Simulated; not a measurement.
# BH3Cl: molecular dynamics (part 1 of 3)

BH3Cl, multiplicity 2, computed with UKS PBE-D4/6-31G.

It belongs to a series of runs on one base structure; here: dynamics from the highest image of the converged band. Figures and captions count atoms from 1; the log counts them from 0 in places.

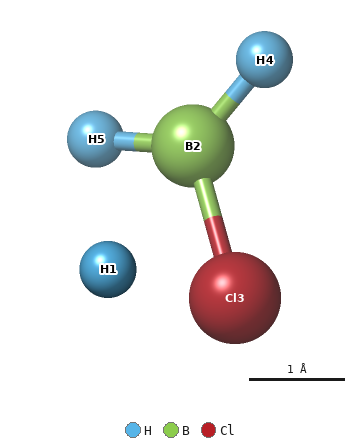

The starting structure (ball-and-stick view, seen at an oblique angle; atoms are numbered from 1 in the order of the input). Bond lengths as drawn: B–Cl 1.80 Å and B–H 1.20 Å.

The input
```yaml
crystal:
  periodic: [false, false, false]
  atoms:
    - { symbol: H, position_ang: [-1.043005, -2.647502, 1.68176] }
    - { symbol: B, position_ang: [0.275413, 0.820026, -0.348786] }
    - { symbol: Cl, position_ang: [0.123007, -0.811659, -1.084108] }
    - { symbol: H, position_ang: [1.299057, 1.07581, 0.214052] }
    - { symbol: H, position_ang: [-0.654473, 1.563223, -0.462919] }
magnetization:
  spin_polarized: true
  initial_magnetization: 1
basis:
  gaussian: { orbitals: "6-31G" }
hamiltonian:
  xc: pbe
  dispersion: d4
md:
  timestep: 0.5
  n_steps: 200
  ensemble: nve
  temperature: 100.0
  initial_velocities: maxwell_boltzmann
  seed: 11140
```

Machine: 1 thread of Arm Neoverse V2, 24 GiB of memory available, shared host.

Command:
```bash
dft run input.yaml --threads 1 --pin off --max-ram 2048MiB --backend cpu --events-out ev --progress --plain --runs-dir out
```

What the program printed
```
Engine: dft, aarch64-unknown-linux-gnu
Functional definition: PBE
  parameter kappa = 0.804
  parameter beta = 0.06672455060314922
  exchange = pbe_x(kappa = kappa, mu = beta*pi^2/3)
  correlation = pbe_c(beta = beta)
389 factors; integrals over basis functions are off by at most 2.3e-4 eV
mean field evaluation 1: about -13237.3424 eV, gradient 7.4e0 eV
mean field evaluation 2: about -13237.6031 eV, gradient 5.0e0 eV
mean field evaluation 4: about -13237.7914 eV, gradient 5.6e-1 eV
mean field evaluation 8: about -13237.7912 eV, gradient 1.1e-3 eV
mean field -13237.79119654 eV, -486.4798535756 hartree, gradient 4.4e-5 eV, S^2 0.750003; 0 other end points of the search recorded, 0 dependent functions left out
the calculation of the forces begins
reference -13237.79122654 eV, -486.4798546782 hartree; 13, 12 occupied and 15, 16 virtual orbitals, 389 factors
md step     0: t =     0.00 fs  T =   100.0 K  F+E_penalty+E_count = -13237.83941916 eV  E_kin = 0.038778 eV  conserved = -13237.80064116 eV  (23 SCF iters)
these checks for a lower state are left out or cut short: starts, cluster_reference, orbital_swaps, neighbouring_geometries, increment
389 factors; integrals over basis functions are off by at most 2.4e-4 eV
mean field evaluation 16: about -13237.7899 eV, gradient 2.6e-4 eV
mean field -13237.78993230 eV, -486.4798071156 hartree, gradient 2.4e-5 eV, S^2 0.750003; 0 other end points of the search recorded, 0 dependent functions left out
the calculation of the forces begins
reference -13237.78996231 eV, -486.4798082185 hartree; 13, 12 occupied and 15, 16 virtual orbitals, 389 factors
md step     1: t =     0.50 fs  T =    96.8 K  F+E_penalty+E_count = -13237.83816239 eV  E_kin = 0.037547 eV  conserved = -13237.80061544 eV  (19 SCF iters)
[... from here on the SCF iterations and repeated set-up lines of each step are left out, up to the last step ...]
md step     2: t =     1.00 fs  T =    88.1 K  F+E_penalty+E_count = -13237.83473730 eV  E_kin = 0.034178 eV  conserved = -13237.80055905 eV  (19 SCF iters)
md step     3: t =     1.50 fs  T =    76.1 K  F+E_penalty+E_count = -13237.83001089 eV  E_kin = 0.029524 eV  conserved = -13237.80048720 eV  (19 SCF iters)
md step     4: t =     2.00 fs  T =    63.7 K  F+E_penalty+E_count = -13237.82510221 eV  E_kin = 0.024685 eV  conserved = -13237.80041719 eV  (19 SCF iters)
md step     5: t =     2.50 fs  T =    53.5 K  F+E_penalty+E_count = -13237.82110910 eV  E_kin = 0.020744 eV  conserved = -13237.80036463 eV  (20 SCF iters)
md step     6: t =     3.00 fs  T =    47.8 K  F+E_penalty+E_count = -13237.81885969 eV  E_kin = 0.018519 eV  conserved = -13237.80034037 eV  (17 SCF iters)
md step     7: t =     3.50 fs  T =    47.4 K  F+E_penalty+E_count = -13237.81873811 eV  E_kin = 0.018389 eV  conserved = -13237.80034871 eV  (17 SCF iters)
md step     8: t =     4.00 fs  T =    52.2 K  F+E_penalty+E_count = -13237.82061445 eV  E_kin = 0.020228 eV  conserved = -13237.80038690 eV  (16 SCF iters)
md step     9: t =     4.50 fs  T =    60.4 K  F+E_penalty+E_count = -13237.82388733 eV  E_kin = 0.023441 eV  conserved = -13237.80044615 eV  (17 SCF iters)
md step    10: t =     5.00 fs  T =    69.9 K  F+E_penalty+E_count = -13237.82762470 eV  E_kin = 0.027111 eV  conserved = -13237.80051321 eV  (20 SCF iters)
md step    11: t =     5.50 fs  T =    77.9 K  F+E_penalty+E_count = -13237.83077412 eV  E_kin = 0.030201 eV  conserved = -13237.80057314 eV  (20 SCF iters)
md step    12: t =     6.00 fs  T =    82.0 K  F+E_penalty+E_count = -13237.83240198 eV  E_kin = 0.031790 eV  conserved = -13237.80061171 eV  (20 SCF iters)
md step    13: t =     6.50 fs  T =    80.7 K  F+E_penalty+E_count = -13237.83191987 eV  E_kin = 0.031302 eV  conserved = -13237.80061818 eV  (20 SCF iters)
md step    14: t =     7.00 fs  T =    73.9 K  F+E_penalty+E_count = -13237.82925230 eV  E_kin = 0.028664 eV  conserved = -13237.80058812 eV  (20 SCF iters)
md step    15: t =     7.50 fs  T =    62.9 K  F+E_penalty+E_count = -13237.82489983 eV  E_kin = 0.024374 eV  conserved = -13237.80052617 eV  (20 SCF iters)
md step    16: t =     8.00 fs  T =    50.1 K  F+E_penalty+E_count = -13237.81985939 eV  E_kin = 0.019413 eV  conserved = -13237.80044667 eV  (20 SCF iters)
md step    17: t =     8.50 fs  T =    38.7 K  F+E_penalty+E_count = -13237.81539303 eV  E_kin = 0.015022 eV  conserved = -13237.80037152 eV  (16 SCF iters)
md step    18: t =     9.00 fs  T =    31.9 K  F+E_penalty+E_count = -13237.81268496 eV  E_kin = 0.012361 eV  conserved = -13237.80032373 eV  (17 SCF iters)
md step    19: t =     9.50 fs  T =    31.4 K  F+E_penalty+E_count = -13237.81248456 eV  E_kin = 0.012165 eV  conserved = -13237.80031929 eV  (17 SCF iters)
md step    20: t =    10.00 fs  T =    37.4 K  F+E_penalty+E_count = -13237.81486037 eV  E_kin = 0.014500 eV  conserved = -13237.80036062 eV  (17 SCF iters)
md step    21: t =    10.50 fs  T =    48.3 K  F+E_penalty+E_count = -13237.81916459 eV  E_kin = 0.018730 eV  conserved = -13237.80043505 eV  (16 SCF iters)
md step    22: t =    11.00 fs  T =    61.1 K  F+E_penalty+E_count = -13237.82422895 eV  E_kin = 0.023709 eV  conserved = -13237.80051959 eV  (20 SCF iters)
md step    23: t =    11.50 fs  T =    72.5 K  F+E_penalty+E_count = -13237.82872030 eV  E_kin = 0.028131 eV  conserved = -13237.80058939 eV  (20 SCF iters)
md step    24: t =    12.00 fs  T =    79.7 K  F+E_penalty+E_count = -13237.83152784 eV  E_kin = 0.030902 eV  conserved = -13237.80062588 eV  (21 SCF iters)
md step    25: t =    12.50 fs  T =    81.1 K  F+E_penalty+E_count = -13237.83205642 eV  E_kin = 0.031435 eV  conserved = -13237.80062145 eV  (19 SCF iters)
md step    26: t =    13.00 fs  T =    76.8 K  F+E_penalty+E_count = -13237.83035060 eV  E_kin = 0.029770 eV  conserved = -13237.80058018 eV  (20 SCF iters)
md step    27: t =    13.50 fs  T =    68.4 K  F+E_penalty+E_count = -13237.82703695 eV  E_kin = 0.026522 eV  conserved = -13237.80051501 eV  (20 SCF iters)
md step    28: t =    14.00 fs  T =    58.5 K  F+E_penalty+E_count = -13237.82312395 eV  E_kin = 0.022680 eV  conserved = -13237.80044364 eV  (20 SCF iters)
md step    29: t =    14.50 fs  T =    49.9 K  F+E_penalty+E_count = -13237.81972589 eV  E_kin = 0.019342 eV  conserved = -13237.80038362 eV  (20 SCF iters)
md step    30: t =    15.00 fs  T =    45.0 K  F+E_penalty+E_count = -13237.81778488 eV  E_kin = 0.017436 eV  conserved = -13237.80034852 eV  (17 SCF iters)
md step    31: t =    15.50 fs  T =    45.2 K  F+E_penalty+E_count = -13237.81785474 eV  E_kin = 0.017510 eV  conserved = -13237.80034516 eV  (17 SCF iters)
md step    32: t =    16.00 fs  T =    50.6 K  F+E_penalty+E_count = -13237.81998996 eV  E_kin = 0.019617 eV  conserved = -13237.80037302 eV  (17 SCF iters)
md step    33: t =    16.50 fs  T =    60.2 K  F+E_penalty+E_count = -13237.82375276 eV  E_kin = 0.023328 eV  conserved = -13237.80042481 eV  (20 SCF iters)
md step    34: t =    17.00 fs  T =    71.8 K  F+E_penalty+E_count = -13237.82832655 eV  E_kin = 0.027838 eV  conserved = -13237.80048879 eV  (20 SCF iters)
md step    35: t =    17.50 fs  T =    82.9 K  F+E_penalty+E_count = -13237.83270291 eV  E_kin = 0.032152 eV  conserved = -13237.80055116 eV  (20 SCF iters)
md step    36: t =    18.00 fs  T =    91.0 K  F+E_penalty+E_count = -13237.83590299 eV  E_kin = 0.035305 eV  conserved = -13237.80059834 eV  (19 SCF iters)
md step    37: t =    18.50 fs  T =    94.3 K  F+E_penalty+E_count = -13237.83719503 eV  E_kin = 0.036576 eV  conserved = -13237.80061914 eV  (19 SCF iters)
md step    38: t =    19.00 fs  T =    92.0 K  F+E_penalty+E_count = -13237.83627171 eV  E_kin = 0.035665 eV  conserved = -13237.80060691 eV  (20 SCF iters)
md step    39: t =    19.50 fs  T =    84.6 K  F+E_penalty+E_count = -13237.83335122 eV  E_kin = 0.032789 eV  conserved = -13237.80056197 eV  (19 SCF iters)
md step    40: t =    20.00 fs  T =    73.9 K  F+E_penalty+E_count = -13237.82916571 eV  E_kin = 0.028672 eV  conserved = -13237.80049326 eV  (20 SCF iters)
md step    41: t =    20.50 fs  T =    62.9 K  F+E_penalty+E_count = -13237.82481382 eV  E_kin = 0.024396 eV  conserved = -13237.80041798 eV  (19 SCF iters)
md step    42: t =    21.00 fs  T =    54.5 K  F+E_penalty+E_count = -13237.82148654 eV  E_kin = 0.021129 eV  conserved = -13237.80035795 eV  (16 SCF iters)
md step    43: t =    21.50 fs  T =    51.0 K  F+E_penalty+E_count = -13237.82012684 eV  E_kin = 0.019794 eV  conserved = -13237.80033268 eV  (17 SCF iters)
md step    44: t =    22.00 fs  T =    53.6 K  F+E_penalty+E_count = -13237.82112900 eV  E_kin = 0.020777 eV  conserved = -13237.80035180 eV  (17 SCF iters)
md step    45: t =    22.50 fs  T =    61.3 K  F+E_penalty+E_count = -13237.82419228 eV  E_kin = 0.023782 eV  conserved = -13237.80041057 eV  (17 SCF iters)
md step    46: t =    23.00 fs  T =    72.0 K  F+E_penalty+E_count = -13237.82839613 eV  E_kin = 0.027905 eV  conserved = -13237.80049099 eV  (20 SCF iters)
md step    47: t =    23.50 fs  T =    82.3 K  F+E_penalty+E_count = -13237.83247893 eV  E_kin = 0.031911 eV  conserved = -13237.80056833 eV  (21 SCF iters)
md step    48: t =    24.00 fs  T =    89.2 K  F+E_penalty+E_count = -13237.83522156 eV  E_kin = 0.034602 eV  conserved = -13237.80061984 eV  (19 SCF iters)
md step    49: t =    24.50 fs  T =    90.7 K  F+E_penalty+E_count = -13237.83580272 eV  E_kin = 0.035171 eV  conserved = -13237.80063183 eV  (20 SCF iters)
md step    50: t =    25.00 fs  T =    86.2 K  F+E_penalty+E_count = -13237.83401543 eV  E_kin = 0.033412 eV  conserved = -13237.80060297 eV  (19 SCF iters)
md step    51: t =    25.50 fs  T =    76.7 K  F+E_penalty+E_count = -13237.83029277 eV  E_kin = 0.029749 eV  conserved = -13237.80054330 eV  (19 SCF iters)
md step    52: t =    26.00 fs  T =    64.7 K  F+E_penalty+E_count = -13237.82555513 eV  E_kin = 0.025085 eV  conserved = -13237.80047022 eV  (20 SCF iters)
md step    53: t =    26.50 fs  T =    53.0 K  F+E_penalty+E_count = -13237.82093974 eV  E_kin = 0.020537 eV  conserved = -13237.80040315 eV  (20 SCF iters)
md step    54: t =    27.00 fs  T =    44.2 K  F+E_penalty+E_count = -13237.81749650 eV  E_kin = 0.017138 eV  conserved = -13237.80035823 eV  (17 SCF iters)
md step    55: t =    27.50 fs  T =    40.2 K  F+E_penalty+E_count = -13237.81593270 eV  E_kin = 0.015588 eV  conserved = -13237.80034460 eV  (16 SCF iters)
md step    56: t =    28.00 fs  T =    41.5 K  F+E_penalty+E_count = -13237.81646618 eV  E_kin = 0.016103 eV  conserved = -13237.80036297 eV  (17 SCF iters)
md step    57: t =    28.50 fs  T =    47.5 K  F+E_penalty+E_count = -13237.81880973 eV  E_kin = 0.018403 eV  conserved = -13237.80040673 eV  (17 SCF iters)
md step    58: t =    29.00 fs  T =    56.2 K  F+E_penalty+E_count = -13237.82227243 eV  E_kin = 0.021808 eV  conserved = -13237.80046457 eV  (17 SCF iters)
md step    59: t =    29.50 fs  T =    65.5 K  F+E_penalty+E_count = -13237.82593835 eV  E_kin = 0.025415 eV  conserved = -13237.80052342 eV  (20 SCF iters)
md step    60: t =    30.00 fs  T =    73.0 K  F+E_penalty+E_count = -13237.82887574 eV  E_kin = 0.028305 eV  conserved = -13237.80057088 eV  (19 SCF iters)
md step    61: t =    30.50 fs  T =    76.7 K  F+E_penalty+E_count = -13237.83033699 eV  E_kin = 0.029740 eV  conserved = -13237.80059689 eV  (20 SCF iters)
md step    62: t =    31.00 fs  T =    75.6 K  F+E_penalty+E_count = -13237.82992078 eV  E_kin = 0.029326 eV  conserved = -13237.80059501 eV  (20 SCF iters)
md step    63: t =    31.50 fs  T =    69.9 K  F+E_penalty+E_count = -13237.82767374 eV  E_kin = 0.027110 eV  conserved = -13237.80056379 eV  (20 SCF iters)
md step    64: t =    32.00 fs  T =    60.9 K  F+E_penalty+E_count = -13237.82410912 eV  E_kin = 0.023601 eV  conserved = -13237.80050822 eV  (20 SCF iters)
md step    65: t =    32.50 fs  T =    50.8 K  F+E_penalty+E_count = -13237.82012133 eV  E_kin = 0.019681 eV  conserved = -13237.80044038 eV  (20 SCF iters)
md step    66: t =    33.00 fs  T =    42.3 K  F+E_penalty+E_count = -13237.81678989 eV  E_kin = 0.016412 eV  conserved = -13237.80037798 eV  (17 SCF iters)
md step    67: t =    33.50 fs  T =    38.1 K  F+E_penalty+E_count = -13237.81509993 eV  E_kin = 0.014760 eV  conserved = -13237.80033981 eV  (17 SCF iters)
md step    68: t =    34.00 fs  T =    39.5 K  F+E_penalty+E_count = -13237.81564954 eV  E_kin = 0.015310 eV  conserved = -13237.80033942 eV  (17 SCF iters)
md step    69: t =    34.50 fs  T =    46.6 K  F+E_penalty+E_count = -13237.81844227 eV  E_kin = 0.018063 eV  conserved = -13237.80037936 eV  (16 SCF iters)
md step    70: t =    35.00 fs  T =    57.8 K  F+E_penalty+E_count = -13237.82285126 eV  E_kin = 0.022402 eV  conserved = -13237.80044911 eV  (22 SCF iters)
md step    71: t =    35.50 fs  T =    70.3 K  F+E_penalty+E_count = -13237.82778465 eV  E_kin = 0.027257 eV  conserved = -13237.80052813 eV  (20 SCF iters)
md step    72: t =    36.00 fs  T =    81.0 K  F+E_penalty+E_count = -13237.83200436 eV  E_kin = 0.031411 eV  conserved = -13237.80059292 eV  (19 SCF iters)
md step    73: t =    36.50 fs  T =    87.3 K  F+E_penalty+E_count = -13237.83449062 eV  E_kin = 0.033866 eV  conserved = -13237.80062498 eV  (19 SCF iters)
md step    74: t =    37.00 fs  T =    88.0 K  F+E_penalty+E_count = -13237.83473162 eV  E_kin = 0.034115 eV  conserved = -13237.80061630 eV  (19 SCF iters)
md step    75: t =    37.50 fs  T =    83.2 K  F+E_penalty+E_count = -13237.83285074 eV  E_kin = 0.032280 eV  conserved = -13237.80057114 eV  (19 SCF iters)
md step    76: t =    38.00 fs  T =    74.9 K  F+E_penalty+E_count = -13237.82954295 eV  E_kin = 0.029039 eV  conserved = -13237.80050390 eV  (20 SCF iters)
md step    77: t =    38.50 fs  T =    65.5 K  F+E_penalty+E_count = -13237.82585259 eV  E_kin = 0.025418 eV  conserved = -13237.80043417 eV  (19 SCF iters)
md step    78: t =    39.00 fs  T =    58.0 K  F+E_penalty+E_count = -13237.82286826 eV  E_kin = 0.022488 eV  conserved = -13237.80038072 eV  (20 SCF iters)
md step    79: t =    39.50 fs  T =    54.3 K  F+E_penalty+E_count = -13237.82142854 eV  E_kin = 0.021072 eV  conserved = -13237.80035632 eV  (17 SCF iters)
md step    80: t =    40.00 fs  T =    55.6 K  F+E_penalty+E_count = -13237.82191977 eV  E_kin = 0.021555 eV  conserved = -13237.80036483 eV  (16 SCF iters)
md step    81: t =    40.50 fs  T =    61.4 K  F+E_penalty+E_count = -13237.82421140 eV  E_kin = 0.023810 eV  conserved = -13237.80040144 eV  (17 SCF iters)
md step    82: t =    41.00 fs  T =    70.3 K  F+E_penalty+E_count = -13237.82772722 eV  E_kin = 0.027272 eV  conserved = -13237.80045534 eV  (20 SCF iters)
md step    83: t =    41.50 fs  T =    80.2 K  F+E_penalty+E_count = -13237.83161345 eV  E_kin = 0.031100 eV  conserved = -13237.80051333 eV  (19 SCF iters)
md step    84: t =    42.00 fs  T =    88.7 K  F+E_penalty+E_count = -13237.83494825 eV  E_kin = 0.034385 eV  conserved = -13237.80056290 eV  (20 SCF iters)
md step    85: t =    42.50 fs  T =    93.7 K  F+E_penalty+E_count = -13237.83694325 eV  E_kin = 0.036349 eV  conserved = -13237.80059414 eV  (20 SCF iters)
md step    86: t =    43.00 fs  T =    94.1 K  F+E_penalty+E_count = -13237.83710510 eV  E_kin = 0.036504 eV  conserved = -13237.80060060 eV  (20 SCF iters)
md step    87: t =    43.50 fs  T =    89.6 K  F+E_penalty+E_count = -13237.83533968 eV  E_kin = 0.034760 eV  conserved = -13237.80058000 eV  (20 SCF iters)
md step    88: t =    44.00 fs  T =    81.1 K  F+E_penalty+E_count = -13237.83198699 eV  E_kin = 0.031452 eV  conserved = -13237.80053517 eV  (19 SCF iters)
md step    89: t =    44.50 fs  T =    70.4 K  F+E_penalty+E_count = -13237.82777256 eV  E_kin = 0.027298 eV  conserved = -13237.80047440 eV  (19 SCF iters)
md step    90: t =    45.00 fs  T =    60.0 K  F+E_penalty+E_count = -13237.82366767 eV  E_kin = 0.023256 eV  conserved = -13237.80041179 eV  (20 SCF iters)
md step    91: t =    45.50 fs  T =    52.3 K  F+E_penalty+E_count = -13237.82066424 eV  E_kin = 0.020300 eV  conserved = -13237.80036440 eV  (17 SCF iters)
md step    92: t =    46.00 fs  T =    49.4 K  F+E_penalty+E_count = -13237.81950786 eV  E_kin = 0.019161 eV  conserved = -13237.80034733 eV  (17 SCF iters)
md step    93: t =    46.50 fs  T =    51.8 K  F+E_penalty+E_count = -13237.82046426 eV  E_kin = 0.020096 eV  conserved = -13237.80036811 eV  (17 SCF iters)
md step    94: t =    47.00 fs  T =    58.8 K  F+E_penalty+E_count = -13237.82320606 eV  E_kin = 0.022783 eV  conserved = -13237.80042281 eV  (22 SCF iters)
md step    95: t =    47.50 fs  T =    68.0 K  F+E_penalty+E_count = -13237.82687801 eV  E_kin = 0.026382 eV  conserved = -13237.80049605 eV  (20 SCF iters)
md step    96: t =    48.00 fs  T =    76.8 K  F+E_penalty+E_count = -13237.83033688 eV  E_kin = 0.029771 eV  conserved = -13237.80056580 eV  (19 SCF iters)
md step    97: t =    48.50 fs  T =    82.2 K  F+E_penalty+E_count = -13237.83249356 eV  E_kin = 0.031883 eV  conserved = -13237.80061073 eV  (20 SCF iters)
md step    98: t =    49.00 fs  T =    82.6 K  F+E_penalty+E_count = -13237.83264453 eV  E_kin = 0.032027 eV  conserved = -13237.80061727 eV  (20 SCF iters)
md step    99: t =    49.50 fs  T =    77.6 K  F+E_penalty+E_count = -13237.83068350 eV  E_kin = 0.030100 eV  conserved = -13237.80058387 eV  (19 SCF iters)
md step   100: t =    50.00 fs  T =    68.6 K  F+E_penalty+E_count = -13237.82712664 eV  E_kin = 0.026605 eV  conserved = -13237.80052123 eV  (18 SCF iters)
md step   101: t =    50.50 fs  T =    58.0 K  F+E_penalty+E_count = -13237.82294800 eV  E_kin = 0.022500 eV  conserved = -13237.80044836 eV  (20 SCF iters)
md step   102: t =    51.00 fs  T =    48.7 K  F+E_penalty+E_count = -13237.81928299 eV  E_kin = 0.018896 eV  conserved = -13237.80038659 eV  (20 SCF iters)
md step   103: t =    51.50 fs  T =    43.2 K  F+E_penalty+E_count = -13237.81709739 eV  E_kin = 0.016745 eV  conserved = -13237.80035266 eV  (17 SCF iters)
md step   104: t =    52.00 fs  T =    42.7 K  F+E_penalty+E_count = -13237.81692651 eV  E_kin = 0.016573 eV  conserved = -13237.80035341 eV  (16 SCF iters)
md step   105: t =    52.50 fs  T =    47.4 K  F+E_penalty+E_count = -13237.81876053 eV  E_kin = 0.018375 eV  conserved = -13237.80038576 eV  (17 SCF iters)
md step   106: t =    53.00 fs  T =    55.8 K  F+E_penalty+E_count = -13237.82209047 eV  E_kin = 0.021652 eV  conserved = -13237.80043848 eV  (20 SCF iters)
md step   107: t =    53.50 fs  T =    66.0 K  F+E_penalty+E_count = -13237.82608075 eV  E_kin = 0.025584 eV  conserved = -13237.80049702 eV  (20 SCF iters)
```

The PBE-D4/6-31G dynamics run behind this (5 atoms in its input) took 2.3 min of wall time on one thread of Arm Neoverse V2. The machine was shared, so the time is rough. The program was a development build.
